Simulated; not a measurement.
# Single-point calculation of Ga₄HN₄

- system: Ga₄HN₄ (slab, 9 atoms in the cell)
- method: DFT, PBE, dispersion d3bj, plane waves, PAW, PAW set soft_1

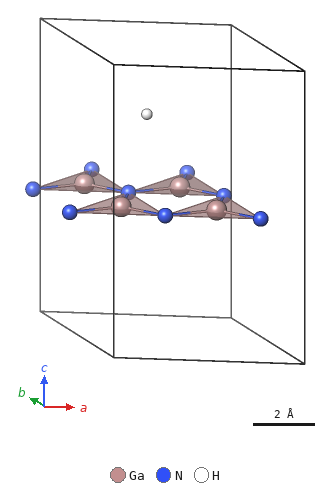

**Figure 1.** The input geometry (polyhedral view of the cell of the calculation, with the vacuum cut short, seen slightly off an axis; polyhedra are completed across the faces of the cell).

**What the run reported**

| quantity | value |
| --- | --- |
| outcome | refused by the program |
| hardware | 1 thread of Intel Xeon (Sapphire Rapids), 32 GiB of memory available, shared host |

**What went wrong**

The input was spoiled on purpose: a value of the wrong type. The program refused the input: “YAML parse error: error: line 26 column 13: expected string scalar --> <input>:26:13 | 24 | scf: 25 | occupations: { method: gaussian, width: 0.05 } 26 | max_iter: [1, 2] | ^ expected string scalar 27 | output: 28 | forces: true |”

**Input**
```yaml
crystal:
  lattice:
    - [6.4131457415, -1.0e-10, 0.0]
    - [-3.2065728707, 5.5539471303, 0.0]
    - [0.0, 0.0, 17.1]
  atoms:
    - { symbol: Ga, position: [0.1666666667, 0.3333333333, 0.2339181287] }
    - { symbol: Ga, position: [0.1666666667, 0.8333333333, 0.2339181287] }
    - { symbol: Ga, position: [0.6666666667, 0.3333333333, 0.2339181287] }
    - { symbol: Ga, position: [0.6666666667, 0.8333333333, 0.2339181287] }
    - { symbol: "N", position: [0.3333333333, 0.1666666667, 0.2339181287] }
    - { symbol: "N", position: [0.3333333333, 0.6666666667, 0.2339181287] }
    - { symbol: "N", position: [0.8333333333, 0.1666666667, 0.2339181287] }
    - { symbol: "N", position: [0.8333333333, 0.6666666667, 0.2339181287] }
    - { symbol: H, position: [0.3333333333, 0.4166666667, 0.4152046784], spin: 1.0 }
basis:
  ecutwfc: 420
kpoints:
  mp_grid: { grid: [6, 6, 1] }
hamiltonian:
  xc: pbe
  pseudopotentials: { kind: paw, paw: { folder: soft_1 } }
  dispersion: d3bj
scf:
  occupations: { method: gaussian, width: 0.05 }
  max_iter: [1, 2]
output:
  forces: true
  eigenvalues: true
magnetization:
  spin_polarized: true
efield:
  axis: 3
  dipole_correction: true
  ramp_width: 0.04
```

Command:
```bash
dft run input.yaml --threads 1 --pin off --max-ram 3072MiB --backend cpu --events-out ev --progress --plain --runs-dir out
```

**The program's output**
```
Error: YAML parse error: error: line 26 column 13: expected string scalar
  --> <input>:26:13
   |
24 | scf:
25 |   occupations: { method: gaussian, width: 0.05 }
26 |   max_iter: [1, 2]
   |             ^ expected string scalar
27 | output:
28 |   forces: true
   |
```

Time and hardware: the run behind this (9 atoms in its input) lasted 0.03 s of wall time on one thread of Intel Xeon Platinum 8488C (Sapphire Rapids). The machine was shared with other jobs. The program was a development build.
